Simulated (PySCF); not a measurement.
Run report: C10H18O2, NMR shielding calculation

The run: NMR shielding calculation of C10H18O2. Method and program: GIAO KT2/pcSseg-1 NMR shielding, non-relativistic, gas phase (PySCF 2.14.0).

The geometry comes from this level: PBE0-D3(BJ)/def2-SVP. Figures and captions count atoms from 1; the log counts them from 0 in places.

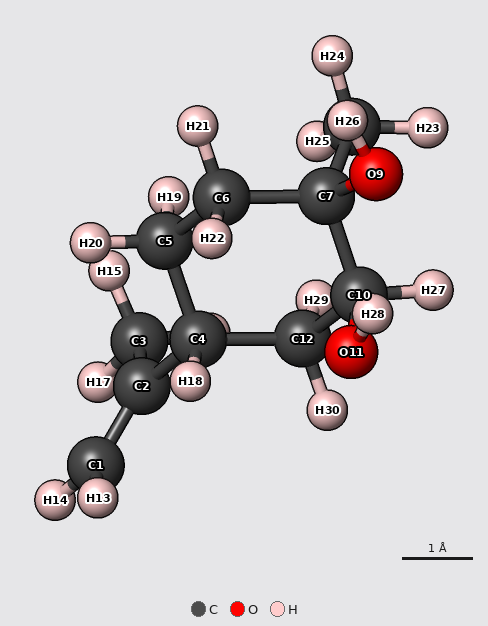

**Figure 1.** The input geometry (ball-and-stick view, seen at a tilt; atoms are numbered from 1 in the order of the input). Bond lengths as drawn: C–C 1.34 to 1.54 Å, C–H 1.09 to 1.11 Å, C–O 1.40 to 1.42 Å and H–O 0.96 to 0.97 Å.

## Input file
```
{"job": {"kind": "nmr", "xc": "KT2", "basis": "pcSseg-1", "pop": false}, "charge": 0, "multiplicity": 1}
C      3.578398     0.557134    -0.456304
C      2.592159    -0.235786    -0.020732
C      2.870319    -1.615455     0.502528
C      1.156136     0.235341    -0.047688
C      0.512615     0.267302     1.343273
C     -0.919400     0.783143     1.273710
C     -1.802531    -0.017429     0.313587
C     -2.123056    -1.410124     0.837265
O     -3.018732     0.685048     0.079331
C     -1.135184    -0.066009    -1.074963
O     -1.115318     1.222193    -1.627437
C      0.291431    -0.586107    -1.010121
H      3.371922     1.561688    -0.837081
H      4.622100     0.228845    -0.450313
H      2.555252    -1.719239     1.553860
H      2.321717    -2.382535    -0.068453
H      3.941174    -1.855137     0.446852
H      1.154212     1.267061    -0.434175
H      0.527106    -0.741255     1.790781
H      1.109403     0.908684     2.011384
H     -1.380430     0.786288     2.277970
H     -0.912347     1.824322     0.913492
H     -2.765505    -1.942416     0.120537
H     -2.665191    -1.338914     1.793845
H     -1.220695    -2.012914     1.011471
H     -3.377785     0.962739     0.928767
H     -1.742643    -0.747727    -1.706643
H     -1.981286     1.598295    -1.413450
H      0.275770    -1.647269    -0.713031
H      0.721213    -0.545089    -2.023030
```

The first line tells a small driver script what to run in PySCF; the rest is the geometry in Å.

## What the program printed
```
coarse grid: 24192 points
cycle   1  E = -551.0148083807  dE =  1.285e+00  |g| = 1.130e+00  |ddm| = 4.927e+00
cycle   2  E = -550.4973079155  dE =  5.175e-01  |g| = 1.935e+00  |ddm| = 3.951e+00
cycle   3  E = -551.2734022716  dE = -7.761e-01  |g| = 2.262e-01  |ddm| = 3.171e+00
cycle   4  E = -551.2835449466  dE = -1.014e-02  |g| = 8.684e-02  |ddm| = 3.529e-01
cycle   5  E = -551.2852742695  dE = -1.729e-03  |g| = 1.930e-02  |ddm| = 1.070e-01
cycle   6  E = -551.2853423346  dE = -6.807e-05  |g| = 8.934e-03  |ddm| = 3.384e-02
cycle   7  E = -551.2853612222  dE = -1.889e-05  |g| = 1.860e-03  |ddm| = 1.110e-02
cycle   8  E = -551.2853616716  dE = -4.493e-07  |g| = 1.345e-03  |ddm| = 3.164e-03
final grid: 231192 points
cycle   9  E = -551.3676912075  dE = -5.355e-04  |g| = 1.766e-02  |ddm| = 1.259e-01
cycle  10  E = -551.3675954798  dE =  9.573e-05  |g| = 2.600e-02  |ddm| = 4.369e-02
cycle  11  E = -551.3677635362  dE = -1.681e-04  |g| = 2.171e-03  |ddm| = 2.972e-02
cycle  12  E = -551.3677644558  dE = -9.196e-07  |g| = 9.189e-04  |ddm| = 3.482e-03
cycle  13  E = -551.3677646450  dE = -1.893e-07  |g| = 3.338e-04  |ddm| = 1.182e-03
cycle  14  E = -551.3677646709  dE = -2.592e-08  |g| = 1.242e-04  |ddm| = 4.346e-04
cycle  15  E = -551.3677646749  dE = -3.984e-09  |g| = 2.631e-05  |ddm| = 1.496e-04
cycle  16  E = -551.3677646751  dE = -1.269e-10  |g| = 9.299e-06  |ddm| = 3.304e-05
```

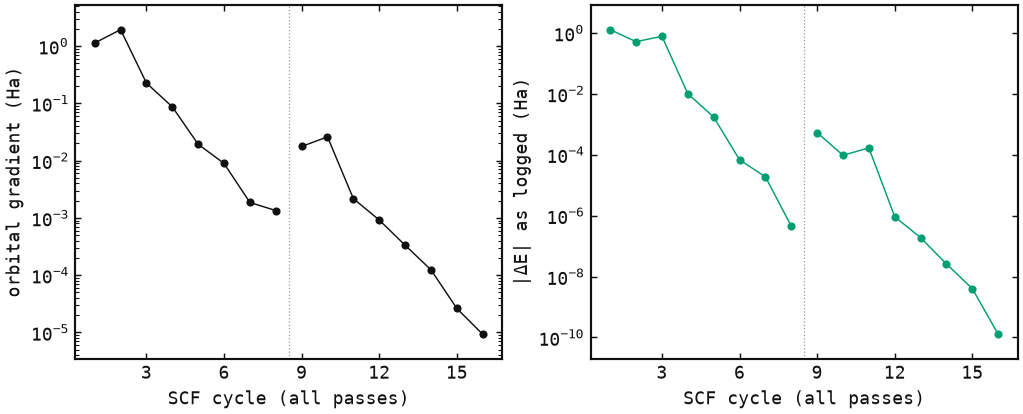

**Figure 2.** Convergence of the self-consistent field: orbital gradient and size of the energy change against the SCF cycle. The dotted line marks the change from a coarse to the final integration grid. The first 8 cycles use a coarse grid, the final grid takes over at cycle 9, and the field converges after 16 cycles in all.

```
converged SCF energy = -551.3677646751

GIAO shielding tensors (ppm)
atom      isotropic    diamagn.    paramagn.     s11        s22        s33       span
  0 C       73.966     250.181    -176.215    -14.776    105.568    131.107    145.883
  1 C       34.722     259.677    -224.955    -77.507     30.237    151.437    228.944
  2 C      164.594     247.064     -82.470    154.186    156.138    183.459     29.273
  3 C      139.711     250.053    -110.342    123.624    135.741    159.769     36.145
  4 C      150.139     250.857    -100.718    139.315    148.659    162.444     23.129
  5 C      144.697     249.064    -104.367    126.847    141.834    165.410     38.564
  6 C      111.429     251.762    -140.333     88.335    102.106    143.846     55.511
  7 C      157.635     249.943     -92.307    138.746    149.255    184.905     46.159
  8 O      231.347     391.151    -159.804    193.451    229.278    271.312     77.861
  9 C      108.162     245.234    -137.072     91.113     98.581    134.791     43.678
 10 O      280.454     391.585    -111.131    265.024    271.558    304.780     39.756
 11 C      145.921     251.114    -105.193    136.897    141.674    159.193     22.296
 12 H       26.124      32.254      -6.130     23.146     24.367     30.859      7.713
 13 H       26.368      27.815      -1.447     23.555     24.581     30.969      7.415
 14 H       29.404      29.175       0.229     24.368     29.960     33.884      9.516
 15 H       29.416      29.729      -0.312     24.442     30.078     33.730      9.288
 16 H       29.685      26.514       3.171     25.796     27.978     35.282      9.487
 17 H       28.452      36.195      -7.743     24.310     28.839     32.208      7.898
 18 H       29.721      33.949      -4.227     25.380     30.180     33.605      8.225
 19 H       29.768      31.912      -2.145     24.751     28.966     35.587     10.835
 20 H       30.147      32.639      -2.491     26.085     29.222     35.135      9.050
 21 H       28.994      33.077      -4.083     26.754     27.785     32.442      5.688
 22 H       30.061      30.391      -0.330     26.541     27.708     35.935      9.393
 23 H       30.502      30.741      -0.239     27.315     27.677     36.513      9.198
 24 H       29.483      32.253      -2.770     24.274     30.047     34.128      9.854
 25 H       31.195      33.520      -2.325     23.754     28.142     41.688     17.934
 26 H       27.376      32.605      -5.230     23.723     26.744     31.660      7.938
 27 H       28.559      34.443      -5.885     16.839     29.593     39.244     22.405
 28 H       29.549      34.205      -4.655     25.992     29.526     33.131      7.139
 29 H       29.400      32.309      -2.909     24.884     28.551     34.767      9.883
```

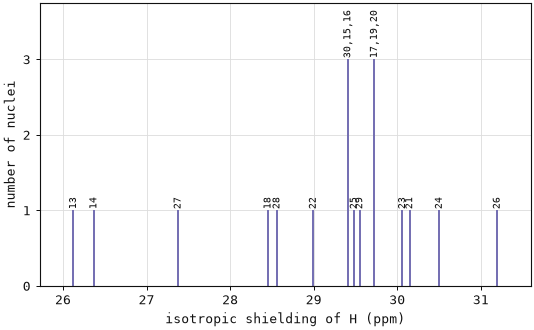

**Figure 3.** Isotropic shieldings of the hydrogen nuclei in this fixed geometry, labelled by atom number; shielding grows to the right, so chemical shift grows to the left. The least shielded is H13 (26.1 ppm), the most shielded H26 (31.2 ppm).

## Results in brief

| quantity | value |
| --- | --- |
| outcome | converged |
| total energy | −551.367765 hartree |
| HOMO | −5.85 eV |
| LUMO | −0.47 eV |
| dipole moment | 2.60 D |
| isotropic shielding, C | 34.7 to 164.6 ppm |
| isotropic shielding, O | 231.3 to 280.5 ppm |
| isotropic shielding, H | 26.1 to 31.2 ppm |
| hardware | 8 threads of Arm Neoverse V2, 24 GiB of memory available, shared host |
| wall time | 45 s (CPU time 1.9 min) |
| peak memory | 4.2 GiB |
